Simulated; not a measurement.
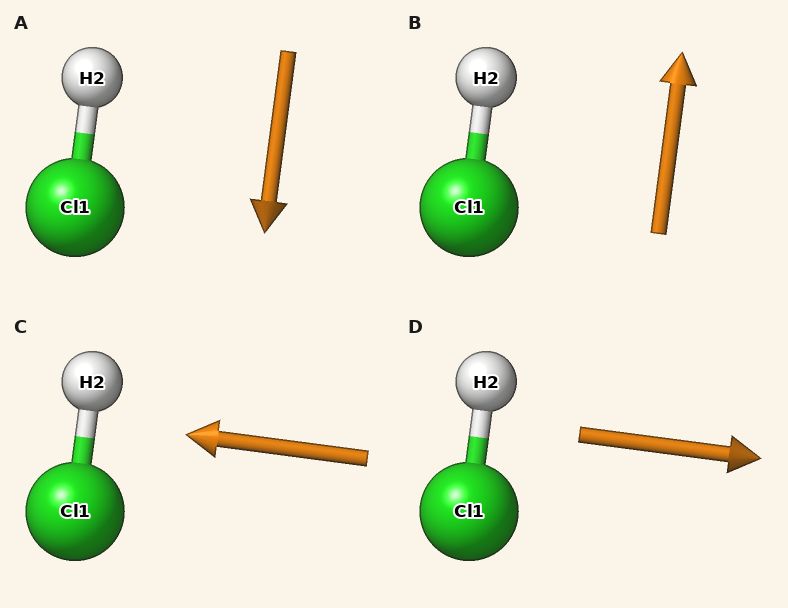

The same molecule four times, each with an arrow. The geometry was computed by an optimisation with PBE0-D4/def2-TZVP. Level of theory: RKS PBE0-D4/def2-TZVP.

> Which arrow points along the dipole moment, from the negative to the positive end?

B. The dipole moment is 1.26 D; it points from the side of Cl1 to the side of H2 (the outermost atoms at the two ends).

Run time: the PBE0-D4/def2-TZVP vibrational analysis behind this (2 atoms in its input) took 1.3 s of wall time on 4 threads of Intel Xeon Platinum 8375C. The host was shared, and the program was a development build.
